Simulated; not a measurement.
**Wannier-function calculation, with input and output: GaSb (part 1 of 2)**

GaSb (slab, 2 atoms in the cell), computed with maximally localised Wannier functions of PBE bands, plane waves, PAW, no spin polarisation.

The geometry comes from this level: r2SCAN. It belongs to a series of runs on one base structure; here: all s p, disentangled. Figures and captions count atoms from 1; the log counts them from 0 in places.

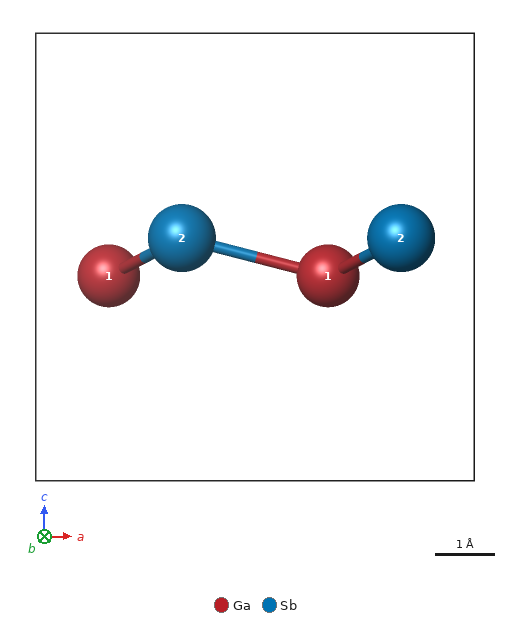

*The structure as given in the input (ball-and-stick view of the 2 × 1 repeat of the cell, with the vacuum cut short, along the b axis; atoms are numbered from 1 in the order of the input).*

Near neighbours in the crystal (not all of them lie inside the picture): Ga has 3 Sb at 2.58 Å; Sb has 3 Ga at 2.58 Å.

## Summary

| quantity | value |
| --- | --- |
| outcome | converged |
| electrons treated | 28 |
| free energy | −10267.0399 eV |
| total spread of the Wannier functions | 14.678 Å² |
| Fermi energy | −4.925 eV |
| gap on the k-point mesh | 0.92 eV |
| hardware | 4 threads of Arm Neoverse V1, 24 GiB of memory available, shared host |
| wall time | 37 s (CPU time 2.4 min) |
| peak memory | 0.84 GiB |

The program warns: the exchange-correlation potential is rough where the density is thin. Spin-orbit coupling is left out, which matters for Sb.

## Input
```yaml
crystal:
  lattice:
    - [4.3260953433, 0.0, 0.0]
    - [-2.1630476717, 3.7465084664, 0.0]
    - [0.0, 0.0, 24.6]
  atoms:
    - { symbol: Ga, position: [0.3333333333, 0.6666666667, 0.3202174104] }
    - { symbol: Sb, position: [0.6666666667, 0.3333333333, 0.3464492562] }
  periodic: [true, true, false]
kpoints:
  mp_grid: { grid: [6, 6, 1] }
  band_path:
    path:
      - [0, 0, 0]
      - [0.5, 0, 0]
      - [0.3333333333333, 0.3333333333333, 0]
      - [0, 0, 0]
    npoints: 10
hamiltonian:
  xc: pbe
scf:
  occupations: { method: fixed }
  n_extra_bands: 8
output:
  forces: false
  stress: false
  eigenvalues: true
  wannier:
    kmesh: [6, 6, 1]
    projections:
      - { species: Sb, l: s, shell: 5 }
      - { species: Sb, l: p, shell: 5 }
      - { species: Ga, l: s, shell: 4 }
      - { species: Ga, l: p, shell: 4 }
    minimise: true
    write_hr: true
    conv_tol: 1.0e-08
    max_iter: 3000
    disentanglement: { window: [-30.93, 11.99], frozen_window: [-12.93, -2.51] }
  write_density: true
  write_potential: true
  elf: true
  volumetric_format: npy
```

## File wannier.win
```
! dft wannier90 interface
! projections by site (counted from 0) and shell: 1 5S, 1 5P, 0 4S, 0 4P
! states of the run's bands (counted from 1): 1-8, 11-60
num_bands = 58
num_wann  = 8
num_iter  = 2000
conv_tol = 1e-8
conv_window = 5
dis_win_min = -30.93
dis_win_max = 11.99
dis_froz_min = -12.93
dis_froz_max = -2.51
dis_num_iter = 10000
guiding_centres = true
write_hr = true

begin unit_cell_cart
Ang
       4.3260953432472515   2.8867570687688964e-11                      0.0
      -2.1630476716486258        3.746508466431247                      0.0
                      0.0                      0.0                     24.6
end unit_cell_cart

begin atoms_frac
Ga       0.33333333333333326       0.6666666666666666             0.3202174104
Sb        0.6666666666666666       0.3333333333333333             0.3464492562
end atoms_frac

mp_grid = 6 6 1
```

Command:
```bash
dft run input.yaml --threads 4 --pin off --max-ram 5529MiB --backend cpu --events-out ev --progress --plain --runs-dir out
```

## Output
```
scf.n_extra_bands = 8 over 14 filled bands (N_el = 28.0): the run solves 22 bands
Engine: dft, aarch64-unknown-linux-gnu
Pseudopotentials: kind: paw
Pseudopotential: Ga, paw, valence charge 13, recommended cutoff 420 eV (normal), Ga.paw
Pseudopotential: Sb, paw, valence charge 15, recommended cutoff 420 eV (normal), Sb.paw
Functional definition: PBE
  parameter kappa = 0.804
  parameter beta = 0.06672455060314922
  exchange = pbe_x(kappa = kappa, mu = beta*pi^2/3)
  correlation = pbe_c(beta = beta)
Crystal: 2 atoms, lattice volume = 398.711 Å³
Basis set: ecut = 420 eV, 7781 PW (Γ)
Bands: 22, of which v1, the nominal top of the filled ones, is band 14 counted from 1 (13 counted from 0)
Symmetry: 6 space group operations
Space group: P3m1 (ITA 156), of the structure as read, at distance tolerance 7.4e-5 Å
k-points: 7 of 36 (time reversal used)
Non-local potential: Ga, projectors of the file, l = 0: 2, l = 1: 2, l = 2: 3, l = 3: 1
Non-local potential: Sb, projectors of the file, l = 0: 2, l = 1: 2, l = 2: 2, l = 3: 2
PAW form: soft (Blöchl's): semilocal exchange-correlation on the pseudo side does not see the compensation charge
PAW one-centre angular grid: Ga, 590 points (default); XC on 64 Gauss nodes
PAW one-centre angular grid: Sb, 590 points (default); XC on 64 Gauss nodes
Initial density: superposition of atomic densities (neutral atoms: chi_scale 0, normalization atom), corrected by the library's trained network
Initial wavefunctions: pseudopotential atomic-orbital guess
Functional: x = pbe(κ = 0.804, μ = 0.2195149727645171), c = pbe(β = 0.06672455060314922)
SCF iter   1: F=—  HF=-10267.040694 eV  |F-HF|=—  |Δ(HF+E_count)|=         —  Δρ=9.56e-4  dr2=1.34e-2  ethr=1.77e-3  ⟨swp⟩=6.4  Hψ=697  notcnv=0  defer=41
preconditioner: auto → Resta (q_TF=auto, 1.752 Å⁻¹)  ε∞=1.3  [insulator: Δε(μ)=0.927 eV  Ē_g=15.116 eV  n_scr=30 (ndim 8)  ℏωp=7.9 eV  f_vac=0.795  ε∞_Penn≈1.3  vacuum switching on, ρ_ref=1.7e-2 e/Å³]
SCF iter   2: F=—  HF=-10267.040764 eV  |F-HF|=—  |Δ(HF+E_count)|=   7.00e-5  Δρ=7.50e-4  dr2=1.35e-2  ethr=4.79e-5  ⟨swp⟩=5.0  Hψ=419  notcnv=0  defer=42
SCF iter   3: F=—  HF=-10267.039010 eV  |F-HF|=—  |Δ(HF+E_count)|=   1.75e-3  Δρ=2.96e-4  dr2=8.09e-4  ethr=4.79e-5  ⟨swp⟩=3.1  Hψ=178  notcnv=0  defer=42
SCF iter   4: F=—  HF=-10267.039788 eV  |F-HF|=—  |Δ(HF+E_count)|=   7.78e-4  Δρ=1.16e-4  dr2=5.86e-5  ethr=2.89e-6  ⟨swp⟩=4.1  Hψ=286  notcnv=0  defer=42
SCF iter   5: F=—  HF=-10267.039881 eV  |F-HF|=—  |Δ(HF+E_count)|=   9.29e-5  Δρ=3.46e-5  dr2=4.91e-6  ethr=2.09e-7  ⟨swp⟩=2.4  Hψ=304  notcnv=0  defer=42
SCF iter   6: F=—  HF=-10267.039892 eV  |F-HF|=—  |Δ(HF+E_count)|=   1.10e-5  Δρ=1.57e-5  dr2=9.80e-7  ethr=1.75e-8  ⟨swp⟩=2.7  Hψ=266  notcnv=0  defer=42
iter 7 met the thresholds in force, and the SCF goes on: an eigenvalue changes by 18.65 meV, over its tolerance of 10.00 meV (output.eigenvalues, Limitations)
SCF iter   7: F=-10267.039892 eV  HF=-10267.039891 eV  |F-HF|=2.97e-7  |Δ(HF+E_count)|=   4.84e-7  Δρ=3.51e-6  dr2=3.36e-8  ethr=3.57e-10  ⟨swp⟩=18.4  Hψ=1321  notcnv=0
SCF iter   8: F=-10267.039892 eV  HF=-10267.039892 eV  |F-HF|=1.16e-8  |Δ(HF+E_count)|=   2.97e-7  Δρ=1.15e-6  dr2=6.59e-9  ethr=1.20e-10  ⟨swp⟩=8.4  Hψ=719  notcnv=0
SCF 1 converged in 8 iterations: F = -10267.039892 eV  dr2 = 6.59e-9
  greatest PAW one-centre occupation: 0.995 electrons in one spin orbital (limit 2), on the Sb atom at site 1 (counted from 0), in its partial waves of l = 2
NSCF: frozen V_eff on 31 k-points
NSCF: frozen V_eff on 10 k-points
the Wannier pass solved 10 of the 36 points of its mesh, and has the states at the others by symmetry: states obtained by the crystal's operations at points that were solved too leave a residual of 1.66e-13 eV (read by the count's bands and the next), within 8.33e-6 eV
NSCF: frozen V_eff on 10 k-points
the Wannier pass solved 10 of the 36 points of its mesh, and has the states at the others by symmetry: states obtained by the crystal's operations at points that were solved too leave a residual of 9.57e-14 eV (read by the count's bands and the next), within 8.33e-6 eV
NSCF: frozen V_eff on 10 k-points
the Wannier pass solved 10 of the 36 points of its mesh, and has the states at the others by symmetry: states obtained by the crystal's operations at points that were solved too leave a residual of 2.57e-13 eV (read by the count's bands and the next), within 8.33e-6 eV
NSCF: frozen V_eff on 10 k-points
the Wannier pass solved 10 of the 36 points of its mesh, and has the states at the others by symmetry: states obtained by the crystal's operations at points that were solved too leave a residual of 4.69e-13 eV (read by the count's bands and the next), within 8.33e-6 eV
WARN: The output density's exchange-correlation potential varies sharply where the density is thin. Do not read a vacuum level from v_tot or v_xc, or from such a field of the output density. On a cell that repeats whose density bears no net charge and no dipole along the vacuum's axis use v_es (v_loc + v_h of the components); under efield.dipole_correction with no amplitude use v_es + v_field, which holds any external_charges[].barrier, or the levels of the report's work_function block, which leave it out; under a non-zero efield.amplitude the vacuum is tilted and has no level; on a cell that repeats and bears such a dipole with no correction it is tilted too, and efield.dipole_correction with no amplitude gives each side of its ramp a level where efield: is served; in a cell that repeats whose density bears a net charge (total_charge, or a fill off its count) it is curved and has none; of a slab under crystal.periodic whose density bears no net charge use v_es, which has a level on each side, short of where the two are joined; of another it falls or rises all the way out and has none; of a slab beside external_charges read slab_vacuum_level instead, which it has where they leave it neutral. The grid or the basis barely resolves most such structure, and the values can differ between equally converged runs; as a rule a tighter scf.convergence.dr2_threshold does not remove it. Where the density itself ripples (under the LDA too) a higher basis.ecutwfc lessens it. The files hold the spikes' plane waves up to the density's cutoff. Files: v_tot_of_output_density and the like, and their columns of v_z.tsv (output.write_potential); v_xc_of_output_density and the like, and their columns of v_comp_z.tsv (output.write_potential_components). Measured: with its Gaussian average of σ = 0.25 Å subtracted twice, the exchange-correlation potential is over 0.1 eV at 1137 of the grid points where the equally averaged density (valence and model cores) is under 1e-3 e/Å³, and 1.40 eV at the most among them, at an averaged density of 3.6e-4 e/Å³. The input density's (outcome.potential() and, of a run that writes arrays, v_tot and v_xc) is over 0.1 eV, so measured, at 1135 points of its own thin density, 1.39 eV at the most. See output.write_potential in the manual, Limitations
SCF converged after 8 iterations
an eigenvalue changed by more than its tolerance at an iteration that met the thresholds in force, so the SCF went on 1 time: the last check found none over its tolerance
Free energy (F): -10267.039892 eV
Harris-Foulkes:  -10267.039892 eV  (|F-HF|=1.16e-8)
Internal energy: -10267.039892 eV  (E = F + TS)
E sigma→0 (E₀):  -10267.039892 eV
Fermi energy:    -4.925431 eV
--- Per-component energies (eV) ---
  E_band       = -595.642287
  E_kinetic    = 321.614416
  E_local      = -27628.041633  (includes V_loc(G=0)·N_el)
  E_nonlocal   = 785.978959
  E_hartree    = 13490.691892
  E_xc         = -206.490487
  E_vxc        = -152.621915  (∫ρ·V_xc dr)
  E_paw        = -6563.089135  (= ΣΔE_a)
  E_vpaw       = -903.956987  (= ΣTr[D̂ρ^β])
  E_aug_tail   = -0.000116  (compensation charges beyond the density's cutoff)
  E_ewald      = 9532.296213
  E_smearing   = -0.000000  (= −TS)
  E_closure    = 0.000000  (closes the sum)
  Σ components = -10267.039892   (vs F -10267.039892, Δ=0.00e0)
--- Band table (eV; the first three rows and the last of 7) ---
  k-point 0: bands = ["-32.9791", "-32.9791", "-32.9272", "-32.9245", "-32.9245", "-19.5259", "-19.4661", "-19.4661", "-19.4109", "-19.4109", "-14.9730", "-7.3643", "-4.9805", "-4.9805", "-4.0090", "-1.8629 (-1.8629°)", "-0.6853 (-0.6852°)", "-0.6853 (-0.6852°)", "-0.2317 (-0.2869°)", "0.1981", "0.8735", "1.1284"]
  k-point 1: bands = ["-32.9794", "-32.9780", "-32.9265", "-32.9249", "-32.9245", "-19.5208", "-19.4702", "-19.4659", "-19.4132", "-19.4061", "-14.7224", "-7.8385", "-6.3364", "-5.4374", "-2.6776", "-1.7589 (-1.7588°)", "-0.5515 (-0.5516°)", "0.0510 (-0.0007°)", "0.2345", "0.3360", "0.9919", "1.2362"]
  k-point 2: bands = ["-32.9800", "-32.9757", "-32.9257", "-32.9249", "-32.9245", "-19.5104", "-19.4786", "-19.4658", "-19.4179", "-19.3961", "-14.0411", "-9.6987", "-6.0935", "-5.9887", "-3.0771", "-2.1620", "0.0283 (0.0280°)", "0.9075 (0.8729°)", "1.5373", "1.8303", "2.0208", "2.2704"]
  k-point 6: bands = ["-32.9776", "-32.9768", "-32.9255", "-32.9252", "-32.9239", "-19.4929", "-19.4912", "-19.4683", "-19.4216", "-19.3893", "-13.1563", "-10.9069", "-7.8503", "-4.9254", "-3.5784", "-0.1160", "1.0182", "1.5804 (1.5804°)", "1.8523 (1.8523°)", "2.1135 (2.1134°)", "2.1243", "3.2151"]
  ° read free of the cell's end (the report's vacuum.weakly_bound_levels)
Wannier search: line search 1 of at most 3000: gauge-dependent spread (as the search counts it) 6.1385542 Å², largest recent change 1.9e0 Å² and fall left 7.2e-3 Å² against conv_tol 1.0e-8 Å², 0 stops escaped
```
